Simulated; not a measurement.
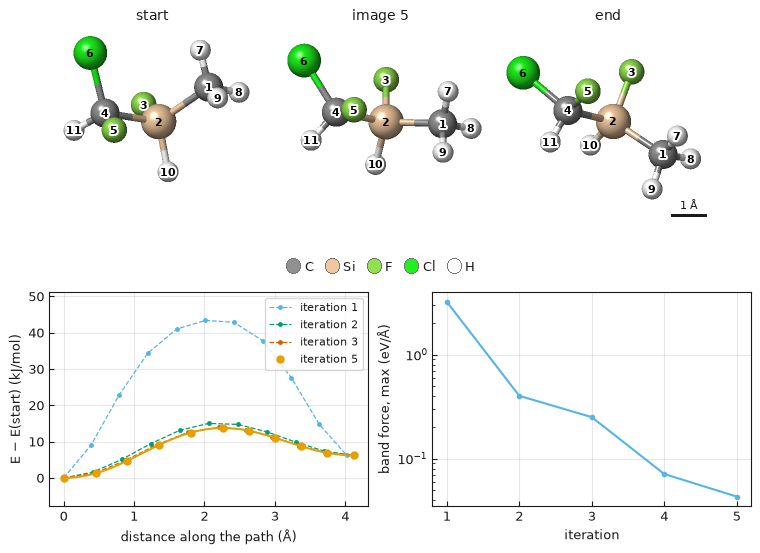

A nudged-elastic-band calculation for C$_{2}$H$_{5}$ClF$_{2}$Si. Images are numbered from 0 (start) to 10 (end). The plot follows the band through its iterations. The picture is a ball-and-stick view, seen from a free direction.

Computed with RHF/def2-SVP. Settings: 9 movable images; climbing image; force threshold 0.05 eV/Å; iteration limit 60; starting path by image-dependent pair potential.

Q: Did the band converge, and can the barrier be trusted?

A: The result is final at these settings. The band converged in 5 iterations. The largest component of the band force went from 3.2 to 0.043 eV/Å. The climbing image converged on the top of the path. Its vibrational analysis gives one imaginary mode (54i cm⁻¹), as a transition state must have. The first iteration put the highest image at 43.4 kJ/mol. Forward barrier 13.8 kJ/mol, backward barrier 7.5 kJ/mol, with image 5 at the top; the reaction energy is +6.2 kJ/mol.

Two timed runs behind this took 1.9 min of wall time each, on 2 threads of Intel Xeon Platinum 8375C (Ice Lake). Launch command: `dft run input.yaml --threads 2 --pin off --max-ram 3072MiB --backend cpu --events-out ev --progress --plain --runs-dir out`. The hosts were shared, and the program was a development build.
